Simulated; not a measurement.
**LiAl6Cu: one candidate structure**

Where does LiAl6Cu go from the start given, ZrTiF6 type (Fm-3m, No. 225)?

Method: DFT PBE, scalar-relativistic, plane waves, PAW.

**1. The structure to begin with**

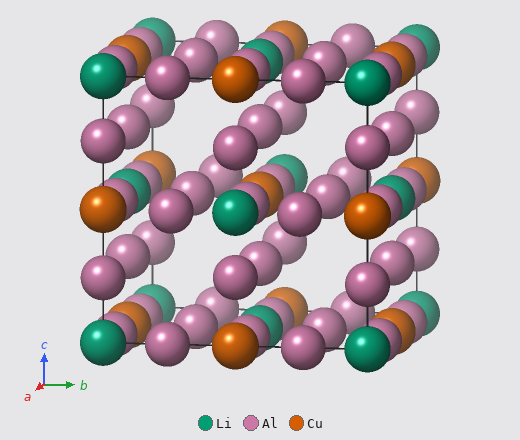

Start, viewed slightly off an axis; lithium teal, aluminium pink, copper orange. Atoms on the faces are drawn again on the opposite ones. The cell drawn here is the conventional one.

As a file:

```
Li Al Cu
1.0
     0.00000    4.26423    4.26423
     4.26423    0.00000    4.26423
     4.26423    4.26423    0.00000
Li Al Cu
1 6 1
Direct
  0.00000 0.00000 0.00000
  0.24318 0.24318 0.75682
  0.75682 0.75682 0.24318
  0.75682 0.24318 0.24318
  0.24318 0.75682 0.75682
  0.24318 0.75682 0.24318
  0.75682 0.24318 0.75682
  0.50000 0.50000 0.50000
```

**2. Quick check of gap, pressure and forces**

The input, input.yaml:

```yaml
crystal:
  lattice:
    - [0.0, 4.2642294516, 4.2642294516]
    - [4.2642294516, 0.0, 4.2642294516]
    - [4.2642294516, 4.2642294516, 0.0]
  atoms:
    - { symbol: Li, position: [0.0, 0.0, 0.0] }
    - { symbol: Al, position: [0.24318, 0.24318, 0.75682] }
    - { symbol: Al, position: [0.75682, 0.75682, 0.24318] }
    - { symbol: Al, position: [0.75682, 0.24318, 0.24318] }
    - { symbol: Al, position: [0.24318, 0.75682, 0.75682] }
    - { symbol: Al, position: [0.24318, 0.75682, 0.24318] }
    - { symbol: Al, position: [0.75682, 0.24318, 0.75682] }
    - { symbol: Cu, position: [0.5, 0.5, 0.5] }
basis:
  ecutwfc: 420
kpoints:
  mp_grid: { grid: [4, 4, 4] }
hamiltonian:
  xc: pbe
scf:
  occupations: { method: gaussian, width: 0.1 }
  lower_state_search: "off"
output:
  forces: true
  stress: true
  eigenvalues: true
```

On the command line:

```
$ dft run input.yaml --threads 1 --pin off --max-ram 2560MiB --backend cpu --events-out ev --progress --plain --runs-dir out
```

The log of the run (excerpt; [...] marks lines left out):

```text
Warning: RAYON_NUM_THREADS=1 ignored (pool sized by the plan → 1); use --threads N
[...]
Pseudopotentials: kind: paw
Pseudopotential: Li, paw, valence charge 3, recommended cutoff 420 eV (normal), Li.paw
Pseudopotential: Al, paw, valence charge 3, recommended cutoff 420 eV (normal), Al.paw
Pseudopotential: Cu, paw, valence charge 19, recommended cutoff 420 eV (normal), Cu.paw
Functional definition: PBE
[...]
Crystal: 8 atoms, lattice volume = 155.079 Å³
Basis set: ecut = 420 eV, 3071 PW (Γ), exchange–correlation on 90×90×90 points (8 copies of the dense FFT grid, shifted against one another)
Bands: 28, of which v1, the nominal top of the filled ones, is band 20 counted from 1 (19 counted from 0)
Symmetry: 48 space group operations
[...]
Fermi energy:    6.063449 eV
[...]
--- Forces (eV/Å), atoms counted from 1 ---
  atom   1  Li    -0.00000000     0.00000000    -0.00000000
  atom   2  Al    -0.00000000    -0.00000000    -0.00948610
  atom   3  Al     0.00000000     0.00000000     0.00948610
  atom   4  Al    -0.00948610    -0.00000000     0.00000000
  atom   5  Al     0.00948610    -0.00000000    -0.00000000
  atom   6  Al    -0.00000000    -0.00948610     0.00000000
  atom   7  Al     0.00000000     0.00948610     0.00000000
  atom   8  Cu     0.00000000    -0.00000000     0.00000000
[...]
--- Stress (GPa, compression-positive) ---
       10.269297      -0.000000       0.000000
        0.000000      10.269297       0.000000
        0.000000      -0.000000      10.269297
  P = ⅓ Tr σ = 10.2693 GPa (102.693 kbar)
--- Band table (eV; the first three rows and the last of 8) ---
[... band rows left out ...]
[...]
```

Wall time 3 s (1 thread of Arm Neoverse V1, shared host); peak memory 0.4 GiB.

Read-out: pressure 10.3 GPa, largest force 0.01 eV/Å, gap on this mesh none (metal). With stress or forces this large, a rough relaxation on a coarse mesh goes ahead of the careful one.

(Part 1 of 3 ends here.)
